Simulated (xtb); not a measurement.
# GFN2-xTB run of C3H7PSi (SMILES CC#C[SiH2]P)

What is the vertical ionisation energy of C3H7PSi at GFN2-xTB? 

The results are computed with xtb 6.7.1.

10 further runs of the same task are left out: 10 set aside as unsound or not needed.

**1. The system as given**

C3H7PSi has 12 atoms, charge 0, and is taken as a singlet. SMILES: `CC#C[SiH2]P`. Geometry: relaxed at GFN2-xTB. This is one conformer, not always the lowest.

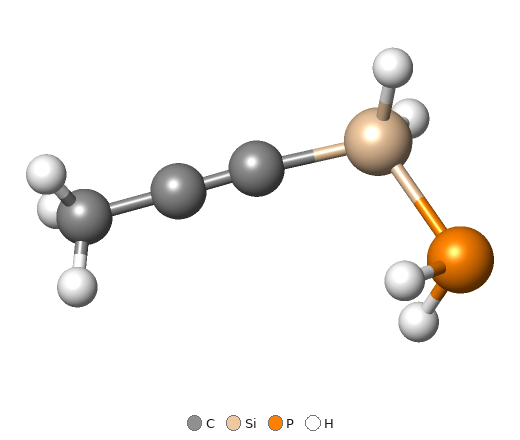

The structure, seen from a chosen angle (carbon grey, silicon light orange, phosphorus orange, hydrogen white).

**2. Energy and gradient at GFN2-xTB**

File coord:

```
$coord
     -1.273921072394     -3.578158622456      3.330169863122  c
     -0.301921542931     -1.434434409420      1.947702922129  c
      0.527328075077      0.366758046267      0.822276528608  c
      1.686391593616      3.045444827924     -1.086724802489  si
      0.218754696187      2.887973949959     -5.069209226570  p
     -2.353805066311     -2.932968328987      4.960776741539  h
      0.283288843343     -4.757291032439      3.983013547396  h
     -2.501279293077     -4.700674837745      2.115718471870  h
      0.781307266227      5.416540888276      0.027797871293  h
      4.452345927708      2.936388733272     -1.224334658884  h
     -2.255218054390      2.398780548077     -4.394633691862  h
      0.736747524208      0.351640237270     -5.412534668892  h
$end
```

Started as:

```
$ xtb --gfn 2 --grad --json -- coord > out.txt 2> xtb.err
```

The program printed, shortened:

```text
* xtb version 6.7.1
[...]
          :  # basis functions                  39          :
[...]
          :  # electrons                        28          :
[...]
          :  Hamiltonian                  GFN2-xTB          :
[...]
          :  net charge                          0          :
          :  unpaired electrons                  0          :
[...]
   *** convergence criteria satisfied after 13 iterations ***
[...]
         ::                     SUMMARY                     ::
         :::::::::::::::::::::::::::::::::::::::::::::::::::::
         :: total energy             -14.168591887305 Eh    ::
         :: gradient norm              0.000650360541 Eh/a0 ::
         :: HOMO-LUMO gap              4.212943819135 eV    ::
         ::.................................................::
         :: SCC energy               -14.412783227857 Eh    ::
         :: -> isotropic ES            0.017655746513 Eh    ::
         :: -> anisotropic ES         -0.003019501360 Eh    ::
         :: -> anisotropic XC          0.009608221928 Eh    ::
         :: -> dispersion             -0.007384391453 Eh    ::
         :: repulsion energy           0.244191340552 Eh    ::
         :: add. restraining           0.000000000000 Eh    ::
         :: total charge               0.000000000000 e     ::
         :::::::::::::::::::::::::::::::::::::::::::::::::::::
[...]
        14        2.0000           -0.3731415             -10.1537 (HOMO)
        15                         -0.2183187              -5.9408 (LUMO)
[...]
     #   Z          covCN         q      C6AA      α(0)
     1   6 c        3.753    -0.091    22.295     6.733
     2   6 c        1.962    -0.012    31.382     9.047
     3   6 c        1.862    -0.143    35.182     9.581
     4  14 si       3.645     0.476    98.172    18.999
     5  15 p        2.882    -0.310   174.914    23.765
     6   1 h        0.925     0.062     2.177     2.308
     7   1 h        0.925     0.062     2.177     2.307
     8   1 h        0.925     0.061     2.184     2.311
     9   1 h        0.917    -0.079     4.874     3.453
    10   1 h        0.917    -0.079     4.871     3.452
    11   1 h        0.977     0.026     2.633     2.536
    12   1 h        0.977     0.026     2.636     2.537
[...]
     #   Z sym  total        # sym  WBO       # sym  WBO       # sym  WBO
 ---------------------------------------------------------------------------
     1   6 c    3.995 --     2 c    1.072     8 h    0.960     6 h    0.960
                             7 h    0.960
     2   6 c    3.978 --     3 c    2.789     1 c    1.072
     3   6 c    3.959 --     2 c    2.789     4 si   0.964
     4  14 si   3.722 --     3 c    0.964     5 p    0.907     9 h    0.868
                            10 h    0.868
     5  15 p    3.036 --    12 h    0.983    11 h    0.983     4 si   0.907
     6   1 h    0.995 --     1 c    0.960
     7   1 h    0.995 --     1 c    0.960
     8   1 h    0.995 --     1 c    0.960
     9   1 h    0.993 --     4 si   0.868
    10   1 h    0.993 --     4 si   0.868
    11   1 h    0.999 --     5 p    0.983
[...]
molecular dipole:
                 x           y           z       tot (Debye)
 q only:        0.045      -0.506       1.132
   full:       -0.182      -0.718       0.889       2.941
molecular quadrupole (traceless):
[...]
          | TOTAL ENERGY              -14.168591887305 Eh   |
          | GRADIENT NORM               0.000650360541 Eh/α |
          | HOMO-LUMO GAP               4.212943819135 eV   |
           -------------------------------------------------
[...]
```

Standard error:

```text
normal termination of xtb
```

It took 0.051 s on 1 thread of Intel Xeon Platinum 8488C (Sapphire Rapids), shared host.

**3. The doublet cation, same level**

File in.coord:

```
$coord angs
    -0.6741300    -1.8934800     1.7622500  C
    -0.1597700    -0.7590700     1.0306800  C
     0.2790500     0.1940800     0.4351300  C
     0.8924000     1.6115800    -0.5750700  Si
     0.1157600     1.5282500    -2.6825100  P
    -1.2455800    -1.5520600     2.6251300  H
     0.1499100    -2.5174500     2.1077200  H
    -1.3236200    -2.4874900     1.1195900  H
     0.4134500     2.8663100     0.0147100  H
     2.3560800     1.5538700    -0.6478900  H
    -1.1934100     1.2693800    -2.3255400  H
     0.3898700     0.1860800    -2.8641900  H
$end
```

Started as:

```
$ xtb --gfn 2 -c 1 --uhf 1 --grad --parallel 1 -- in.coord | tee xtb.out
```

The program printed, shortened:

```text
* xtb version 6.7.1
[...]
          :  # basis functions                  39          :
[...]
          :  # electrons                        27          :
[...]
          :  Hamiltonian                  GFN2-xTB          :
[...]
          :  net charge                          1          :
          :  unpaired electrons                  1          :
[...]
   *** convergence criteria satisfied after 15 iterations ***
[...]
         ::                     SUMMARY                     ::
         :::::::::::::::::::::::::::::::::::::::::::::::::::::
         :: total energy             -13.698330730634 Eh    ::
         :: gradient norm              0.065975804782 Eh/a0 ::
         :: HOMO-LUMO gap              4.410513116484 eV    ::
         ::.................................................::
         :: SCC energy               -13.942522071192 Eh    ::
         :: -> isotropic ES            0.097606807953 Eh    ::
         :: -> anisotropic ES         -0.012557467571 Eh    ::
         :: -> anisotropic XC          0.009716400113 Eh    ::
         :: -> dispersion             -0.006426770812 Eh    ::
         :: repulsion energy           0.244191340558 Eh    ::
         :: add. restraining           0.000000000000 Eh    ::
         :: total charge               1.000000000000 e     ::
         :::::::::::::::::::::::::::::::::::::::::::::::::::::
[...]
        14        1.0006           -0.5651662             -15.3790 (HOMO)
        15                         -0.4030828             -10.9684 (LUMO)
[...]
molecular dipole:
                 x           y           z       tot (Debye)
 q only:        0.294       0.928      -0.969
   full:        0.064       0.793      -1.371       4.030
molecular quadrupole (traceless):
[...]
          | TOTAL ENERGY              -13.698330730634 Eh   |
          | GRADIENT NORM               0.065975804782 Eh/α |
          | HOMO-LUMO GAP               4.410513116484 eV   |
           -------------------------------------------------
[...]
```

Standard error:

```text
normal termination of xtb
```

Wall time 0.047 s (1 thread of Intel Xeon Platinum 8488C (Sapphire Rapids), shared host).

**4. Summary of results**

At GFN2-xTB:

| quantity | value |
| --- | --- |
| singlet C3H7PSi: total energy | -14.16859 Eh |
| singlet C3H7PSi: dipole moment | 2.94 D |
| singlet C3H7PSi: HOMO energy | -10.15 eV |
| singlet C3H7PSi: LUMO energy | -5.94 eV |
| singlet C3H7PSi: HOMO–LUMO gap | 4.21 eV |
| singlet C3H7PSi: dispersion energy | -19.39 kJ/mol |
| singlet C3H7PSi: largest force on an atom | 0.018 eV/Å |
| singlet C3H7PSi: mean polarisability (D4 model) | 87.0 bohr³ |
| doublet cation: total energy | -13.69833 Eh |
| doublet cation: HOMO energy (partly filled) | -15.38 eV |
| doublet cation: LUMO energy | -10.97 eV |
| doublet cation: dispersion energy | -16.87 kJ/mol |
| doublet cation: largest force on an atom | 2.000 eV/Å |
| doublet cation: mean polarisability (D4 model) | 82.1 bohr³ |
| vertical ionisation energy (to the doublet cation) | 12.796 eV |

What this shows: Removing an electron at fixed nuclei costs 12.80 eV (1235 kJ/mol). No empirical shift is applied, and without it xTB methods put this difference several eV too high. Mulliken charges (singlet C3H7PSi) run from -0.31 on P5 to +0.48 on Si4.
